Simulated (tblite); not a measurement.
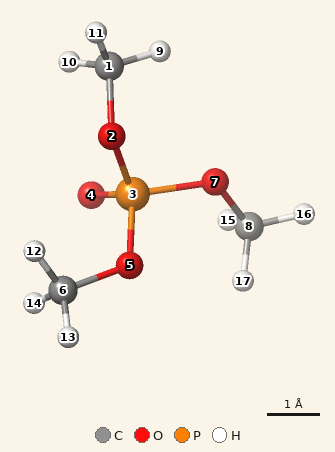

Starting structure of C3H9O4P. The picture is a ball-and-stick view, seen at a tilt.

The calculation used GFN2-xTB geometry optimisation, gas phase (tblite 0.8.0).

```xyz
17

C     2.2852   -1.1644    0.0311
O     0.9058   -1.1501   -0.3369
P     0.0155    0.0072    0.3216
O     0.0645    0.1151    1.8016
O    -1.4578   -0.2775   -0.2831
C    -2.1464   -1.4002    0.2196
O     0.4845    1.3335   -0.4752
C    -0.1424    2.5457   -0.1079
H     2.7524   -0.2169   -0.2410
H     2.3776   -1.3332    1.1112
H     2.7735   -1.9738   -0.5060
H    -1.5581   -2.3114    0.0657
H    -3.0998   -1.4980   -0.2927
H    -2.3343   -1.2659    1.2865
H     0.0660    2.7923    0.9334
H     0.2350    3.3423   -0.7362
H    -1.2283    2.4675   -0.2552
```

> Predict the outcome.

After 59 geometry steps the energy has fallen by 11.7 kJ/mol. The largest moves after the best rigid fit, 0.38 Å, are those of H11 and H15. Largest moves by element: H 0.38 Å, O 0.22 Å, P 0.14 Å, C 0.06 Å. Near-neighbour distances that change, for instance: P3–O5 1.618 → 1.594 Å, P3–O4 1.485 → 1.466 Å, C1–O2 1.428 → 1.419 Å, O5–C6 1.410 → 1.418 Å. Among other motions, groups turn about O5–C6 by about 30°, O7–C8 by about 30°, C1–O2 by about 25°.

History of the run:

```json
{"step": "0", "E − E(0), kJ/mol": "0.00"}
{"step": "1", "E − E(0), kJ/mol": "-2.46"}
{"step": "2", "E − E(0), kJ/mol": "-3.52"}
{"step": "3", "E − E(0), kJ/mol": "-4.29"}
{"step": "4", "E − E(0), kJ/mol": "-5.25"}
{"step": "5", "E − E(0), kJ/mol": "-5.75"}
{"step": "6", "E − E(0), kJ/mol": "-6.07"}
{"step": "7", "E − E(0), kJ/mol": "-6.21"}
{"step": "8", "E − E(0), kJ/mol": "-6.35"}
{"step": "9", "E − E(0), kJ/mol": "-6.46"}
{"step": "10", "E − E(0), kJ/mol": "-6.55"}
{"step": "13", "E − E(0), kJ/mol": "-6.94"}
{"step": "15", "E − E(0), kJ/mol": "-7.48"}
{"step": "18", "E − E(0), kJ/mol": "-8.37"}
{"step": "20", "E − E(0), kJ/mol": "-8.98"}
{"step": "23", "E − E(0), kJ/mol": "-9.26"}
{"step": "25", "E − E(0), kJ/mol": "-9.40"}
{"step": "28", "E − E(0), kJ/mol": "-10.06"}
{"step": "31", "E − E(0), kJ/mol": "-10.52"}
{"step": "33", "E − E(0), kJ/mol": "-10.61"}
{"step": "36", "E − E(0), kJ/mol": "-10.72"}
{"step": "38", "E − E(0), kJ/mol": "-10.77"}
{"step": "41", "E − E(0), kJ/mol": "-10.81"}
{"step": "44", "E − E(0), kJ/mol": "-10.86"}
{"step": "46", "E − E(0), kJ/mol": "-10.99"}
{"step": "49", "E − E(0), kJ/mol": "-11.35"}
{"step": "51", "E − E(0), kJ/mol": "-11.52"}
{"step": "54", "E − E(0), kJ/mol": "-11.63"}
{"step": "56", "E − E(0), kJ/mol": "-11.65"}
{"step": "59", "E − E(0), kJ/mol": "-11.66"}
```

The structure at the end:

```xyz
17

C     2.3172   -1.1267    0.0574
O     1.0070   -1.0394   -0.4793
P     0.0016    0.0039    0.1858
O     0.0609    0.1005    1.6471
O    -1.4061   -0.4335   -0.4218
C    -2.1315   -1.4466    0.2560
O     0.3187    1.3496   -0.6087
C    -0.1956    2.5608   -0.0787
H     2.9638   -0.3806   -0.4065
H     2.2938   -0.9655    1.1367
H     2.6858   -2.1278   -0.1658
H    -1.8094   -2.4319   -0.0843
H    -3.1843   -1.2975    0.0168
H    -1.9742   -1.3660    1.3331
H    -0.1973    2.5228    1.0121
H     0.4549    3.3629   -0.4266
H    -1.2126    2.7270   -0.4368
```

After the run, drawn alike:

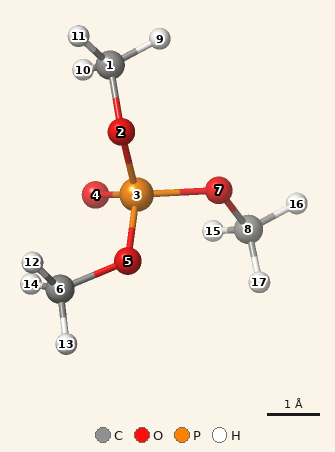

Run time: the GFN2-xTB geometry optimisation behind this (17 atoms in its input) took 0.27 s of wall time on one thread of Intel Xeon 6975P-C, with a peak memory of 0.18 GiB. The host was shared, so the time is rough.
